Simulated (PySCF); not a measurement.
## Electronic structure of C6H10Si2 in real space

Input file:

```
{"job": {"kind": "uv", "xc": "CAM-B3LYP", "basis": "def2-SVPD", "nstates": 8, "ntriplets": 3}, "charge": 0, "multiplicity": 1}
C     -0.419592     3.244633    -0.386016
C     -0.093463     2.127331    -0.689320
Si     0.368708     0.383660    -1.131742
Si    -1.289757    -1.104697    -0.501266
C     -2.241468    -0.435932     1.001238
C      2.001159     0.038556    -0.230904
C      2.043553    -0.737176     1.067118
C      2.472914    -1.374909     0.026854
H     -0.695414     4.227001    -0.126797
H      0.654054     0.430120    -2.580671
H     -0.749917    -2.426113    -0.138947
H     -2.263400    -1.349865    -1.575912
H     -2.665171     0.541995     0.788657
H     -3.056337    -1.094334     1.288780
H     -1.588631    -0.326619     1.863062
H      2.782940     0.788889    -0.367402
H      1.844070    -0.685419     2.108471
H      2.886994    -2.240805    -0.426860
```

Command:

```sh
OMP_NUM_THREADS=1 python probes_run.py task.json out
```

Geometry: GFN2-xTB.

The calculation used PySCF 2.14.0, CAM-B3LYP/def2-SVPD, SCF density, gas phase.

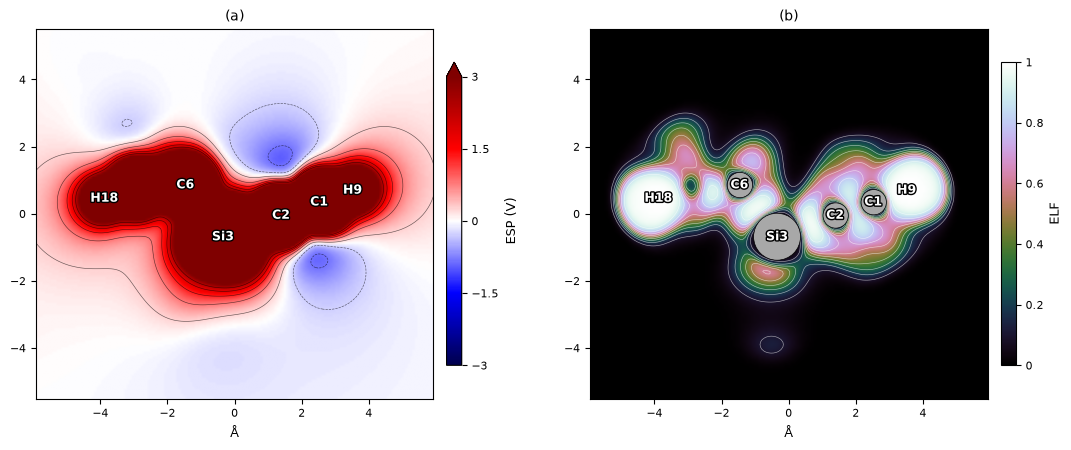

Figure 1. (a) molecular electrostatic potential; (b) ELF on the plane of atoms C2, Si3 and C6. Grey discs cover the atomic cores in the ELF map.

Interpret the plot.

Answer.
- Atoms in the plane: C, Si and H.
- C–C (1.20 Å): the ELF peaks at about 0.85 between the atoms: a short, multiple covalent bond.
- C–Si (1.86 Å): the ELF peaks at about 1 between the atoms; a shared electron pair.
- C–H (1.05 Å): the ELF climbs to about 1 towards the hydrogen, as it does in any bond to H: an ordinary covalent bond to hydrogen.
- C–Si (1.90 Å): the ELF peaks at about 0.95 between the atoms: localised, covalent bonding.
- In this plane, outside the dense part of the molecule, the potential is most negative (−0.9 V) near C2.

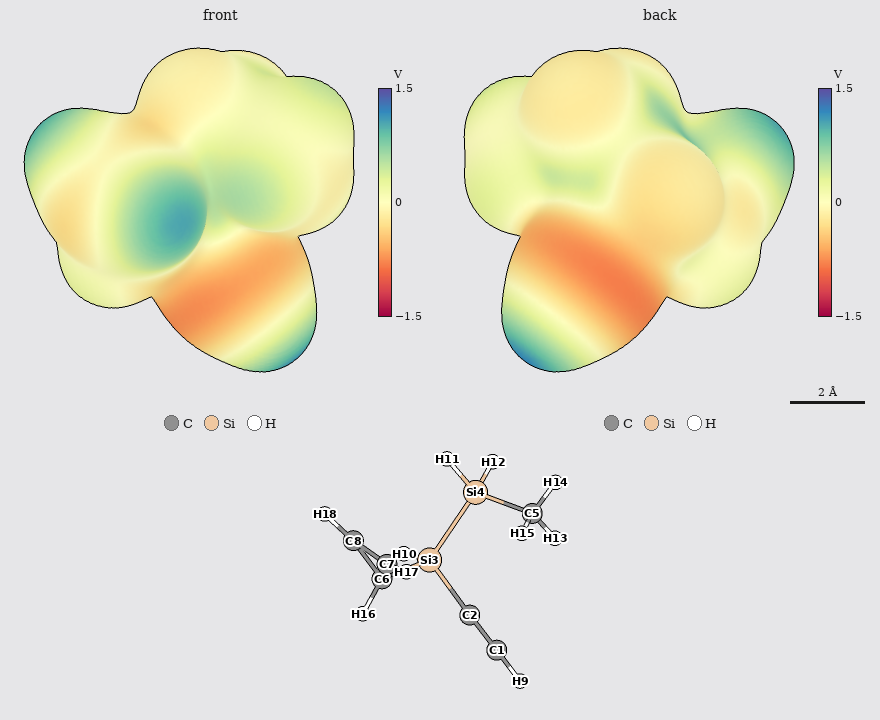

Figure 2. The molecular electrostatic potential painted on the density surface at 0.001 e/bohr³, seen from the front and from behind; the colour scale runs from red (negative) to blue (positive). The bare structure is drawn below in the same view.

Where is the surface potential most negative and most positive?

Answer. The most negative region (about −0.8 V, or −18 kcal/mol for a unit charge) lies over C1 and C2, the most positive (about +1.1 V, or +25 kcal/mol for a unit charge) over H9.

Run time: the TDDFT CAM-B3LYP/def2-SVPD run behind this (18 atoms in its input) took 1.7 min (wall time) on one thread of Arm Neoverse V2, with a peak memory of 1.2 GiB. The host was shared with other jobs, which can slow a run.
